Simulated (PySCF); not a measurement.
**CuNH2 (SMILES [NH2][Cu]) at MP2/def2-TZVPD**

What is the vertical singlet–triplet gap of CuNH2 at MP2/def2-TZVPD? 

The calculation is run with PySCF 2.14.0.

## Step 1: The structure to begin with

The species is CuNH2 (4 atoms), meant as a singlet with charge 0. SMILES: `[NH2][Cu]`. The coordinates come from a PBE0-D4/def2-TZVP relaxation.

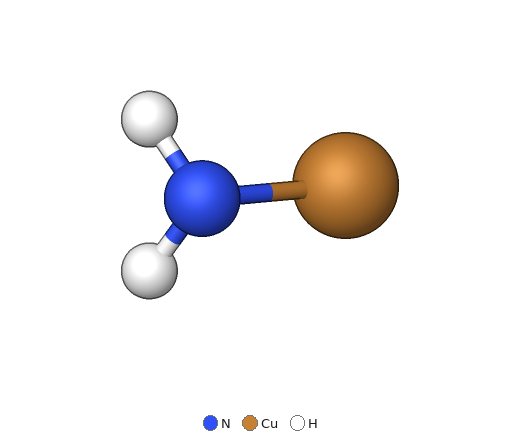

The structure, seen from a chosen angle (nitrogen blue, copper orange, hydrogen white).

## Step 2: A single-point energy at MP2/def2-TZVPD

Contents of calc.py:

```python
from pyscf import gto, mp

mol = gto.M(
    atom='''
N     -0.524021     0.474132     0.222043
Cu     2.614625    -0.569941     1.233235
H     -1.629700    -1.098876     0.104880
H     -0.356024     1.080734    -1.598519
''',
    spin=0,
    verbose=3,
    basis='def2-tzvpd',
    max_memory=1860,
    unit='bohr',
)

mf = mol.RHF()
mf.conv_tol = 1e-10
mf.kernel()
if not mf.converged:
    mf = mf.newton().run(mf.mo_coeff, mf.mo_occ)

pt = mp.MP2(mf, frozen=6).run()
energy = pt.e_tot
print('E(%s) = %.9f' % ('MP2', energy))
```

On the command line:

```bash
OMP_NUM_THREADS=1 python calc.py
```

Log:

```text
converged SCF energy = -1694.53407149097
E(RMP2) = -1695.46305998974  E_corr = -0.928988498763619
E(SCS-RMP2) = -1695.38462243099  E_corr = -0.850550940012952
E(MP2) = -1695.463059990
```

Run time: 2.3 s. Hardware: 1 thread of Intel Xeon Platinum 8488C (Sapphire Rapids), shared host; peak memory 0.28 GiB.

## Step 3: The triplet at the same level

Contents of job.py:

```python
from pyscf import gto, scf, mp

mol = gto.M(
    atom='''
N     -0.524021     0.474132     0.222043
Cu     2.614625    -0.569941     1.233235
H     -1.629700    -1.098876     0.104880
H     -0.356024     1.080734    -1.598519
''',
    verbose=3,
    basis='def2-tzvpd',
    spin=2,
    max_memory=1860,
    unit='bohr',
)

calc0 = scf.UHF(mol)
calc0.conv_tol = 1e-10
calc0.kernel()
if not calc0.converged:
    calc0 = calc0.newton().run(calc0.mo_coeff, calc0.mo_occ)

pt = mp.MP2(calc0, frozen=6).run()
etot = pt.e_tot
print(f'total energy: {etot:.8f} hartree')
```

On the command line:

```bash
OMP_NUM_THREADS=1 python job.py
```

Log:

```text
WARN: HOMO -0.0365760408620375 >= LUMO -0.246218072170088

converged SCF energy = -1694.47984068842  <S^2> = 2.0290854  2S+1 = 3.019328
E(UMP2) = -1695.37415351292  E_corr = -0.894312824499316
E(SCS-UMP2) = -1695.29516344045  E_corr = -0.815322752028962
total energy: -1695.37415351 hartree
```

It took 5.1 s on 1 thread of Intel Xeon Platinum 8488C (Sapphire Rapids), shared host; peak memory 0.29 GiB.

## Step 4: Outcome

Level: MP2/def2-TZVPD, 6 core orbitals frozen.

| quantity | value |
| --- | --- |
| singlet: total energy | -1695.46306 Eh |
| singlet: dipole moment (Hartree–Fock density) | 4.74 D |
| singlet: HOMO energy (Hartree–Fock orbitals) | -8.68 eV |
| singlet: LUMO energy (Hartree–Fock orbitals) | 0.17 eV |
| singlet: HOMO–LUMO gap (Hartree–Fock orbitals) | 8.86 eV |
| singlet: correlation energy (6 core orbitals frozen) | -929.0 mEh |
| triplet: total energy | -1695.37415 Eh |
| triplet: dipole moment (Hartree–Fock density) | 3.74 D |
| triplet: HOMO energy (Hartree–Fock orbitals) (highest over α and β) | -5.70 eV |
| triplet: LUMO energy (Hartree–Fock orbitals) (lowest over α and β) | 0.11 eV |
| triplet: correlation energy (6 core orbitals frozen) | -894.3 mEh |
| triplet: ⟨S²⟩ of the reference determinant | 2.029 |
| vertical energy of the triplet above the singlet | 2.419 eV |

At this shape the triplet lies 2.42 eV (233 kJ/mol) above the singlet. Mulliken charges (singlet) of the mean-field density run from -0.82 on N1 to +0.53 on Cu2; in a basis this large or diffuse they mean little.
